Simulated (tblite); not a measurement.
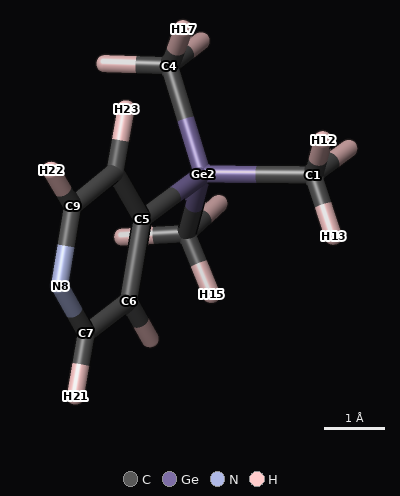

Fig. 1: The structure as given in the input (stick view, seen at a tilt; atoms are numbered from 1 in the order of the input). Sticks mark near contacts.

Geometry relaxation of C$_{8}$H$_{13}$GeN

C$_{8}$H$_{13}$GeN, SMILES [CH3][Ge]([CH3])([CH3])[c]1ccncc1, computed with GFN2-xTB geometry optimisation, gas phase (tblite 0.8.0).

## Input
```
{"job": {"xc": "GFN2-xTB", "basis": "xTB", "kind": "relax"}, "charge": 0, "multiplicity": 1}
C     -1.995100     1.068600     0.984500
Ge    -1.031500    -0.220000    -0.092500
C     -1.610900    -0.112600    -1.927900
C     -1.402700    -2.006600     0.571300
C      0.856700     0.149900     0.046300
C      1.452300     1.041800    -0.860700
C      2.819900     1.331400    -0.736100
N      3.553900     0.757900     0.265800
C      2.988500    -0.107500     1.154600
C      1.620500    -0.417300     1.066500
H     -3.093500     0.857900     0.917500
H     -1.679000     0.996600     2.044200
H     -1.805400     2.093800     0.612400
H     -1.006200    -0.792700    -2.560300
H     -1.507200     0.941000    -2.293000
H     -2.690500    -0.402000    -1.981300
H     -1.159400    -2.065700     1.664200
H     -2.478400    -2.248500     0.431400
H     -0.786800    -2.746900     0.029200
H      0.885000     1.512200    -1.638000
H      3.292900     2.017200    -1.418700
H      3.587900    -0.538600     1.937700
H      1.184400    -1.083200     1.793100
```

The first line tells a small driver script what to run in tblite; the rest is the geometry in Å.

Run on 1 CPU thread, shared host.

Launched with:
```bash
OMP_NUM_THREADS=1 python <driver script> task.json out
```

## Log
```
step      E/eV     max force
  0    -776.82147    2.673
  1    -777.06980    1.014
  2    -777.13393    0.730
  3    -777.17415    0.361
  4    -777.20220    0.322
  5    -777.22374    0.377
  6    -777.23414    0.284
  7    -777.24759    0.308
  8    -777.25890    0.274
  9    -777.26603    0.214
 10    -777.26896    0.100
 11    -777.27036    0.069
 12    -777.27130    0.053
 13    -777.27194    0.065
 14    -777.27236    0.052
 15    -777.27268    0.065
 16    -777.27296    0.066
 17    -777.27314    0.038
 18    -777.27314    0.038
 19    -777.27320    0.022
 20    -777.27326    0.013
 21    -777.27327    0.013
 22    -777.27330    0.009
 23    -777.27332    0.009
 24    -777.27334    0.011
 25    -777.27336    0.013
 26    -777.27337    0.009
 27    -777.27339    0.010
 28    -777.27340    0.008
 29    -777.27342    0.008
 30    -777.27344    0.009
 31    -777.27346    0.011
 32    -777.27348    0.012
 33    -777.27350    0.009
 34    -777.27352    0.010
 35    -777.27354    0.010
 36    -777.27356    0.013
 37    -777.27357    0.013
 38    -777.27358    0.010
 39    -777.27359    0.005
 40    -777.27359    0.006
 41    -777.27360    0.006
 42    -777.27360    0.009
 43    -777.27361    0.008
 44    -777.27362    0.010
 45    -777.27363    0.013
 46    -777.27364    0.010
 47    -777.27365    0.010
 48    -777.27366    0.005
 49    -777.27366    0.004
```

## Trajectory as extended XYZ (Å, eV, eV/Å), 12 frames, from step=0 to step=49
```
23
Properties=species:S:1:pos:R:3:forces:R:3 step=0 energy=-776.82147
C    -1.9951    1.0686    0.9845   -0.8590   0.6350   0.5470
Ge   -1.0315   -0.2200   -0.0925   -0.0960  -0.2300   0.2110
C    -1.6109   -0.1126   -1.9279   -0.5450   0.3790  -1.1020
C    -1.4027   -2.0066    0.5713   -0.1420  -0.8540   0.7290
C     0.8567    0.1499    0.0463    0.7280   0.3760  -0.1240
C     1.4523    1.0418   -0.8607    1.1270  -0.3270   0.7880
C     2.8199    1.3314   -0.7361   -0.4950  -1.6560   2.0390
N     3.5539    0.7579    0.2658   -0.7810  -0.2030  -0.1640
C     2.9885   -0.1075    1.1546   -0.8830   1.4540  -2.0100
C     1.6205   -0.4173    1.0665    0.9870   0.4900  -0.3290
H    -3.0935    0.8579    0.9175    0.9260   0.3310   0.1840
H    -1.6790    0.9966    2.0442   -0.3140   0.2050  -0.6220
H    -1.8054    2.0938    0.6124   -0.2190  -0.5240   0.3890
H    -1.0062   -0.7927   -2.5603   -0.5350   0.5160   0.1920
H    -1.5072    0.9410   -2.2930   -0.1720  -1.0060   0.0430
H    -2.6905   -0.4020   -1.9813    0.9520   0.2540  -0.1980
H    -1.1594   -2.0657    1.6642   -0.3090  -0.1640  -0.9690
H    -2.4784   -2.2485    0.4314    0.7940   0.0170   0.1710
H    -0.7868   -2.7469    0.0292   -0.4370   0.2380   0.3970
H     0.8850    1.5122   -1.6380   -0.2540   0.0200  -0.1880
H     3.2929    2.0172   -1.4187    0.3360  -0.0710   0.1970
H     3.5879   -0.5386    1.9377    0.3300   0.1880  -0.1390
H     1.1844   -1.0832    1.7931   -0.1380  -0.0680  -0.0420
23
Properties=species:S:1:pos:R:3:forces:R:3 step=4 energy=-777.20220
C    -2.0158    1.0873    1.0000    0.0570  -0.0970  -0.0780
Ge   -1.0417   -0.2291   -0.0845   -0.0290   0.0330  -0.0220
C    -1.6223   -0.1040   -1.9543    0.0470   0.0090   0.1590
C    -1.4045   -2.0334    0.5888    0.0350   0.1120  -0.0270
C     0.8688    0.1585    0.0468   -0.2260  -0.0260  -0.0320
C     1.4724    1.0335   -0.8422    0.0680  -0.0560   0.1360
C     2.8195    1.2991   -0.6881   -0.0770  -0.0940   0.0680
N     3.5618    0.7564    0.2629    0.0970   0.0260   0.0330
C     2.9778   -0.0712    1.1145   -0.0690   0.0520  -0.1150
C     1.6378   -0.4023    1.0527    0.0580   0.0970  -0.0610
H    -3.0725    0.8799    0.9333   -0.2500   0.0860   0.0880
H    -1.6993    1.0152    2.0289   -0.0330   0.0970   0.2420
H    -1.8214    2.0843    0.6358   -0.0420   0.2390   0.0270
H    -1.0352   -0.7683   -2.5682    0.0500  -0.0920  -0.2570
H    -1.5190    0.9079   -2.3120   -0.0320   0.1730  -0.2260
H    -2.6604   -0.3920   -2.0066   -0.2270  -0.0400  -0.1810
H    -1.1743   -2.0884    1.6406    0.0020  -0.1790   0.2410
H    -2.4493   -2.2598    0.4439   -0.1970  -0.1720   0.0310
H    -0.8070   -2.7521    0.0507    0.0750  -0.2720  -0.0300
H     0.8921    1.4984   -1.6257    0.0420  -0.0020  -0.0310
H     3.3046    1.9789   -1.3677    0.2970   0.1060  -0.0360
H     3.5926   -0.4993    1.8874    0.3090   0.0170   0.0900
H     1.1904   -1.0725    1.7731    0.0460  -0.0170  -0.0210
23
Properties=species:S:1:pos:R:3:forces:R:3 step=8 energy=-777.25890
C    -2.0278    1.0980    1.0099   -0.1100   0.1070   0.0960
Ge   -1.0598   -0.2307   -0.0847   -0.0990  -0.0440  -0.0060
C    -1.6292   -0.1006   -1.9704   -0.0840  -0.0050  -0.1870
C    -1.4059   -2.0518    0.5980   -0.0630  -0.1540   0.0500
C     0.8526    0.1587    0.0477    0.2630   0.0700   0.0350
C     1.4785    1.0305   -0.8296    0.0660   0.1050  -0.1420
C     2.8291    1.2964   -0.6819    0.0780   0.1210  -0.1020
N     3.5779    0.7615    0.2655   -0.0370  -0.0150   0.0100
C     2.9876   -0.0650    1.1103    0.0730  -0.0500   0.1130
C     1.6430   -0.3903    1.0457    0.1040  -0.0870   0.1140
H    -3.0975    0.9083    0.9574    0.0290   0.0620   0.0420
H    -1.7183    1.0410    2.0518   -0.0400   0.0130  -0.0660
H    -1.8385    2.1092    0.6549   -0.0300  -0.0680   0.0300
H    -1.0464   -0.7644   -2.6065   -0.0380   0.0480   0.0430
H    -1.5310    0.9128   -2.3546   -0.0190  -0.0660   0.0230
H    -2.6751   -0.3904   -2.0493    0.0420   0.0290  -0.0510
H    -1.1826   -2.1298    1.6608   -0.0200  -0.0190  -0.0910
H    -2.4579   -2.2935    0.4573    0.0700  -0.0440   0.0310
H    -0.8111   -2.7914    0.0635   -0.0620   0.0570   0.0700
H     0.9094    1.4915   -1.6233    0.0210   0.0430  -0.0540
H     3.3534    1.9742   -1.3475   -0.0820  -0.0260  -0.0130
H     3.6388   -0.4769    1.8742   -0.0830  -0.0220  -0.0090
H     1.2062   -1.0704    1.7610    0.0210  -0.0540   0.0640
23
Properties=species:S:1:pos:R:3:forces:R:3 step=13 energy=-777.27194
C    -2.0404    1.1053    1.0173   -0.0090  -0.0090  -0.0060
Ge   -1.0662   -0.2326   -0.0852    0.0080   0.0090   0.0010
C    -1.6387   -0.1009   -1.9848   -0.0060  -0.0010   0.0140
C    -1.4132   -2.0644    0.6028   -0.0080   0.0060  -0.0020
C     0.8702    0.1650    0.0503   -0.0590  -0.0260  -0.0060
C     1.4892    1.0373   -0.8364    0.0030  -0.0210   0.0340
C     2.8396    1.3028   -0.6843    0.0050  -0.0170   0.0120
N     3.5825    0.7640    0.2674    0.0170   0.0230  -0.0020
C     2.9977   -0.0643    1.1153    0.0020  -0.0020  -0.0080
C     1.6544   -0.3943    1.0520   -0.0110   0.0300  -0.0370
H    -3.1102    0.9254    0.9714   -0.0120   0.0100   0.0090
H    -1.7277    1.0493    2.0560   -0.0050  -0.0100  -0.0050
H    -1.8469    2.1132    0.6617   -0.0040  -0.0080  -0.0090
H    -1.0510   -0.7616   -2.6158   -0.0020  -0.0020   0.0120
H    -1.5370    0.9115   -2.3651   -0.0040  -0.0030   0.0180
H    -2.6825   -0.3880   -2.0721   -0.0040   0.0000  -0.0160
H    -1.1866   -2.1439    1.6619   -0.0060   0.0160   0.0010
H    -2.4609   -2.3143    0.4649   -0.0120  -0.0190   0.0040
H    -0.8163   -2.8004    0.0721    0.0010   0.0050  -0.0110
H     0.9181    1.4972   -1.6319    0.0470  -0.0030   0.0170
H     3.3604    1.9767   -1.3518    0.0090   0.0240  -0.0330
H     3.6452   -0.4786    1.8772    0.0070  -0.0220   0.0300
H     1.2154   -1.0773    1.7671    0.0420   0.0190  -0.0170
23
Properties=species:S:1:pos:R:3:forces:R:3 step=17 energy=-777.27314
C    -2.0437    1.1044    1.0169   -0.0070   0.0050   0.0040
Ge   -1.0682   -0.2325   -0.0849   -0.0360  -0.0120   0.0000
C    -1.6412   -0.1016   -1.9837   -0.0050   0.0010  -0.0070
C    -1.4162   -2.0647    0.6025   -0.0030  -0.0070   0.0020
C     0.8679    0.1638    0.0492    0.0180   0.0030   0.0060
C     1.4923    1.0356   -0.8338    0.0090   0.0080  -0.0150
C     2.8430    1.3026   -0.6836    0.0040   0.0010   0.0050
N     3.5874    0.7668    0.2689    0.0060   0.0000  -0.0050
C     3.0004   -0.0631    1.1144    0.0020   0.0020   0.0040
C     1.6565   -0.3921    1.0488    0.0110  -0.0050   0.0030
H    -3.1146    0.9298    0.9751   -0.0070  -0.0090  -0.0070
H    -1.7300    1.0483    2.0552    0.0020  -0.0060   0.0030
H    -1.8489    2.1117    0.6608    0.0010   0.0010  -0.0080
H    -1.0520   -0.7614   -2.6141    0.0070  -0.0040   0.0070
H    -1.5385    0.9109   -2.3625    0.0040   0.0110   0.0100
H    -2.6846   -0.3877   -2.0785   -0.0060  -0.0050   0.0090
H    -1.1884   -2.1424    1.6615   -0.0010   0.0110   0.0030
H    -2.4630   -2.3209    0.4670   -0.0020   0.0050  -0.0030
H    -0.8174   -2.7994    0.0718    0.0030   0.0060  -0.0050
H     0.9277    1.4983   -1.6310    0.0050   0.0050  -0.0090
H     3.3590    1.9781   -1.3560   -0.0030  -0.0160   0.0170
H     3.6432   -0.4818    1.8801   -0.0070   0.0130  -0.0160
H     1.2245   -1.0758    1.7658    0.0050  -0.0080   0.0030
23
Properties=species:S:1:pos:R:3:forces:R:3 step=22 energy=-777.27330
C    -2.0448    1.1047    1.0172   -0.0010  -0.0050  -0.0040
Ge   -1.0702   -0.2331   -0.0848    0.0050   0.0030   0.0010
C    -1.6419   -0.1015   -1.9841    0.0000  -0.0010   0.0090
C    -1.4167   -2.0653    0.6028   -0.0020   0.0060  -0.0020
C     0.8682    0.1640    0.0493   -0.0020   0.0020  -0.0070
C     1.4926    1.0357   -0.8345    0.0010  -0.0040   0.0060
C     2.8433    1.3024   -0.6831   -0.0010  -0.0010  -0.0040
N     3.5882    0.7668    0.2687   -0.0060  -0.0030   0.0050
C     3.0007   -0.0627    1.1142    0.0020   0.0010  -0.0040
C     1.6570   -0.3924    1.0486    0.0000  -0.0010   0.0000
H    -3.1155    0.9289    0.9744   -0.0020   0.0000   0.0000
H    -1.7300    1.0475    2.0552   -0.0050   0.0000  -0.0030
H    -1.8490    2.1116    0.6599   -0.0050  -0.0040   0.0000
H    -1.0513   -0.7616   -2.6131   -0.0020   0.0040   0.0030
H    -1.5382    0.9119   -2.3610   -0.0030  -0.0020   0.0050
H    -2.6853   -0.3883   -2.0777    0.0010   0.0000  -0.0020
H    -1.1887   -2.1410    1.6619   -0.0030   0.0020  -0.0010
H    -2.4636   -2.3207    0.4666   -0.0010  -0.0030   0.0010
H    -0.8170   -2.7986    0.0712   -0.0010   0.0030   0.0020
H     0.9287    1.4989   -1.6321    0.0070  -0.0010  -0.0010
H     3.3597    1.9771   -1.3548    0.0060   0.0030  -0.0030
H     3.6435   -0.4807    1.8792    0.0050   0.0000   0.0040
H     1.2255   -1.0767    1.7659    0.0070   0.0000  -0.0050
23
Properties=species:S:1:pos:R:3:forces:R:3 step=26 energy=-777.27337
C    -2.0460    1.1038    1.0166   -0.0020   0.0010   0.0010
Ge   -1.0703   -0.2328   -0.0845    0.0010  -0.0010   0.0020
C    -1.6424   -0.1014   -1.9826    0.0000   0.0010  -0.0010
C    -1.4176   -2.0644    0.6026    0.0000   0.0000   0.0010
C     0.8681    0.1638    0.0487    0.0080   0.0000   0.0030
C     1.4931    1.0355   -0.8346    0.0050   0.0030  -0.0060
C     2.8438    1.3021   -0.6835    0.0060   0.0010   0.0020
N     3.5882    0.7669    0.2689    0.0080   0.0030  -0.0020
C     3.0010   -0.0628    1.1140    0.0030   0.0010   0.0020
C     1.6574   -0.3925    1.0479    0.0040  -0.0030  -0.0010
H    -3.1168    0.9280    0.9738   -0.0010  -0.0020  -0.0020
H    -1.7315    1.0469    2.0546   -0.0050   0.0010   0.0010
H    -1.8503    2.1106    0.6592   -0.0050   0.0010   0.0000
H    -1.0511   -0.7608   -2.6115    0.0000   0.0020  -0.0010
H    -1.5387    0.9121   -2.3585   -0.0040   0.0010   0.0000
H    -2.6856   -0.3887   -2.0775    0.0010   0.0010   0.0010
H    -1.1897   -2.1394    1.6619   -0.0030  -0.0010   0.0000
H    -2.4641   -2.3211    0.4665    0.0010   0.0010  -0.0010
H    -0.8171   -2.7973    0.0714   -0.0010   0.0000   0.0040
H     0.9312    1.4992   -1.6331   -0.0040  -0.0010  -0.0020
H     3.3614    1.9768   -1.3545   -0.0030  -0.0010  -0.0030
H     3.6445   -0.4799    1.8793   -0.0050  -0.0010  -0.0010
H     1.2276   -1.0777    1.7650   -0.0050  -0.0040   0.0000
23
Properties=species:S:1:pos:R:3:forces:R:3 step=31 energy=-777.27346
C    -2.0484    1.1030    1.0162    0.0000   0.0010   0.0010
Ge   -1.0691   -0.2324   -0.0835   -0.0040   0.0020  -0.0020
C    -1.6429   -0.1008   -1.9811    0.0010   0.0020  -0.0020
C    -1.4184   -2.0636    0.6033    0.0030  -0.0020   0.0020
C     0.8706    0.1639    0.0479   -0.0040  -0.0010  -0.0040
C     1.4957    1.0354   -0.8358   -0.0020  -0.0030   0.0060
C     2.8464    1.3021   -0.6838   -0.0040  -0.0010  -0.0050
N     3.5907    0.7677    0.2693   -0.0100  -0.0030   0.0020
C     3.0028   -0.0624    1.1138   -0.0010  -0.0030  -0.0010
C     1.6595   -0.3936    1.0468   -0.0010   0.0040  -0.0010
H    -3.1189    0.9256    0.9721    0.0010  -0.0060  -0.0050
H    -1.7358    1.0467    2.0548   -0.0020   0.0030   0.0030
H    -1.8544    2.1100    0.6587   -0.0020   0.0030   0.0020
H    -1.0509   -0.7589   -2.6106    0.0000   0.0030  -0.0040
H    -1.5410    0.9133   -2.3558    0.0000   0.0030  -0.0030
H    -2.6858   -0.3889   -2.0766    0.0010  -0.0020   0.0060
H    -1.1921   -2.1383    1.6628   -0.0010  -0.0020   0.0050
H    -2.4647   -2.3209    0.4659    0.0000   0.0060  -0.0020
H    -0.8172   -2.7966    0.0733    0.0020  -0.0050   0.0020
H     0.9330    1.4987   -1.6345    0.0060  -0.0040   0.0060
H     3.3629    1.9765   -1.3559    0.0050   0.0000   0.0010
H     3.6446   -0.4798    1.8800    0.0060   0.0000   0.0010
H     1.2286   -1.0799    1.7628    0.0060   0.0060  -0.0070
23
Properties=species:S:1:pos:R:3:forces:R:3 step=35 energy=-777.27354
C    -2.0512    1.1026    1.0162    0.0020  -0.0030  -0.0020
Ge   -1.0684   -0.2317   -0.0828    0.0030  -0.0020   0.0010
C    -1.6432   -0.0995   -1.9803    0.0010   0.0010   0.0030
C    -1.4184   -2.0632    0.6047    0.0020   0.0040  -0.0010
C     0.8720    0.1635    0.0468    0.0000   0.0010   0.0040
C     1.4979    1.0347   -0.8363   -0.0020   0.0020  -0.0050
C     2.8485    1.3017   -0.6846   -0.0010  -0.0020   0.0040
N     3.5920    0.7683    0.2696    0.0050  -0.0020  -0.0030
C     3.0046   -0.0627    1.1135   -0.0020   0.0010  -0.0010
C     1.6615   -0.3941    1.0451   -0.0020  -0.0020   0.0020
H    -3.1210    0.9214    0.9690    0.0030  -0.0020  -0.0020
H    -1.7410    1.0475    2.0556   -0.0020   0.0020  -0.0020
H    -1.8594    2.1101    0.6587   -0.0020  -0.0010   0.0030
H    -1.0506   -0.7561   -2.6109   -0.0020   0.0050  -0.0030
H    -1.5435    0.9153   -2.3539   -0.0020  -0.0020  -0.0030
H    -2.6858   -0.3897   -2.0741    0.0030   0.0000   0.0010
H    -1.1950   -2.1379    1.6650   -0.0010  -0.0010  -0.0030
H    -2.4649   -2.3189    0.4647    0.0040   0.0020   0.0000
H    -0.8168   -2.7970    0.0759   -0.0010   0.0000   0.0060
H     0.9357    1.4976   -1.6349   -0.0030   0.0050  -0.0070
H     3.3655    1.9759   -1.3569   -0.0010  -0.0050   0.0060
H     3.6460   -0.4797    1.8807    0.0000   0.0040  -0.0070
H     1.2307   -1.0813    1.7594   -0.0010  -0.0050   0.0090
23
Properties=species:S:1:pos:R:3:forces:R:3 step=40 energy=-777.27359
C    -2.0526    1.1019    1.0157    0.0000   0.0000  -0.0010
Ge   -1.0671   -0.2312   -0.0823   -0.0020   0.0000  -0.0010
C    -1.6431   -0.0985   -1.9794    0.0000   0.0000  -0.0010
C    -1.4181   -2.0623    0.6055    0.0000   0.0000   0.0000
C     0.8729    0.1636    0.0466    0.0030   0.0000   0.0020
C     1.4986    1.0345   -0.8371    0.0000   0.0010   0.0010
C     2.8494    1.3010   -0.6848    0.0000   0.0010  -0.0030
N     3.5931    0.7679    0.2693   -0.0050  -0.0020  -0.0020
C     3.0053   -0.0629    1.1131    0.0010  -0.0030   0.0010
C     1.6623   -0.3948    1.0446    0.0000   0.0010   0.0020
H    -3.1219    0.9179    0.9665    0.0000  -0.0020  -0.0010
H    -1.7448    1.0481    2.0559    0.0010  -0.0030  -0.0010
H    -1.8632    2.1101    0.6591    0.0000  -0.0010  -0.0020
H    -1.0506   -0.7532   -2.6118    0.0010   0.0000   0.0000
H    -1.5455    0.9165   -2.3532   -0.0020   0.0010   0.0020
H    -2.6852   -0.3902   -2.0722    0.0010   0.0000   0.0010
H    -1.1970   -2.1376    1.6662    0.0000   0.0040   0.0000
H    -2.4644   -2.3170    0.4636    0.0000   0.0000  -0.0010
H    -0.8164   -2.7974    0.0787    0.0010   0.0010   0.0000
H     0.9369    1.4978   -1.6362    0.0000  -0.0010   0.0040
H     3.3672    1.9747   -1.3567   -0.0010   0.0010  -0.0020
H     3.6473   -0.4792    1.8799    0.0010  -0.0030   0.0000
H     1.2321   -1.0828    1.7590    0.0000   0.0040   0.0010
23
Properties=species:S:1:pos:R:3:forces:R:3 step=44 energy=-777.27362
C    -2.0534    1.1012    1.0152    0.0000  -0.0020  -0.0020
Ge   -1.0663   -0.2309   -0.0824   -0.0020  -0.0020   0.0000
C    -1.6429   -0.0979   -1.9793    0.0000   0.0010   0.0010
C    -1.4179   -2.0617    0.6059    0.0010   0.0020  -0.0010
C     0.8737    0.1638    0.0473   -0.0060  -0.0010   0.0000
C     1.4989    1.0348   -0.8370    0.0000  -0.0020   0.0020
C     2.8496    1.3007   -0.6855    0.0030  -0.0020   0.0040
N     3.5929    0.7667    0.2684    0.0100   0.0010   0.0000
C     3.0058   -0.0638    1.1130    0.0030   0.0030  -0.0030
C     1.6627   -0.3949    1.0454    0.0000   0.0020  -0.0030
H    -3.1223    0.9156    0.9648    0.0000   0.0000   0.0000
H    -1.7464    1.0474    2.0556    0.0000   0.0000  -0.0020
H    -1.8651    2.1097    0.6586    0.0000  -0.0010   0.0010
H    -1.0502   -0.7517   -2.6126    0.0000   0.0030   0.0000
H    -1.5472    0.9176   -2.3522    0.0000   0.0000   0.0000
H    -2.6849   -0.3906   -2.0711    0.0010  -0.0020  -0.0010
H    -1.1979   -2.1358    1.6669   -0.0010   0.0020  -0.0010
H    -2.4642   -2.3159    0.4627    0.0020  -0.0010   0.0010
H    -0.8156   -2.7972    0.0803    0.0000   0.0010   0.0010
H     0.9370    1.4979   -1.6360   -0.0030  -0.0010   0.0030
H     3.3677    1.9745   -1.3574   -0.0020  -0.0030   0.0010
H     3.6484   -0.4801    1.8794   -0.0010  -0.0010  -0.0030
H     1.2325   -1.0825    1.7601   -0.0020   0.0040   0.0000
23
Properties=species:S:1:pos:R:3:forces:R:3 step=49 energy=-777.27366
C    -2.0551    1.0996    1.0138   -0.0020   0.0010   0.0010
Ge   -1.0654   -0.2305   -0.0827   -0.0010   0.0000   0.0000
C    -1.6428   -0.0966   -1.9789   -0.0010   0.0000  -0.0010
C    -1.4174   -2.0601    0.6064   -0.0010  -0.0020   0.0010
C     0.8741    0.1643    0.0485    0.0030   0.0010   0.0000
C     1.4994    1.0345   -0.8360    0.0010   0.0010  -0.0010
C     2.8507    1.2996   -0.6858   -0.0010   0.0000  -0.0010
N     3.5951    0.7647    0.2668   -0.0040  -0.0010  -0.0010
C     3.0074   -0.0649    1.1120    0.0000  -0.0020   0.0010
C     1.6636   -0.3943    1.0462    0.0010   0.0010   0.0010
H    -3.1234    0.9115    0.9620   -0.0030   0.0020   0.0020
H    -1.7491    1.0458    2.0544    0.0000   0.0010   0.0000
H    -1.8686    2.1085    0.6577    0.0000   0.0010   0.0010
H    -1.0494   -0.7480   -2.6140    0.0010   0.0020  -0.0010
H    -1.5501    0.9198   -2.3503    0.0000   0.0000  -0.0010
H    -2.6841   -0.3918   -2.0696    0.0000  -0.0010  -0.0030
H    -1.2001   -2.1319    1.6680    0.0000  -0.0010   0.0010
H    -2.4633   -2.3148    0.4613    0.0000  -0.0030   0.0000
H    -0.8138   -2.7964    0.0836    0.0010  -0.0010   0.0010
H     0.9365    1.4977   -1.6342    0.0020   0.0020   0.0010
H     3.3679    1.9732   -1.3584    0.0000  -0.0020   0.0000
H     3.6502   -0.4824    1.8775    0.0000  -0.0010  -0.0010
H     1.2329   -1.0805    1.7620    0.0020   0.0020   0.0000
```

## Results in brief

```tsv
quantity	value
outcome	converged
total energy	−777.2737 eV
peak memory	0.18 GiB
```

Time and hardware: the GFN2-xTB geometry optimisation behind this (23 atoms in its input) took 0.37 s of wall time on one thread of Intel Xeon 6975P-C. The machine was shared, so the time is rough.
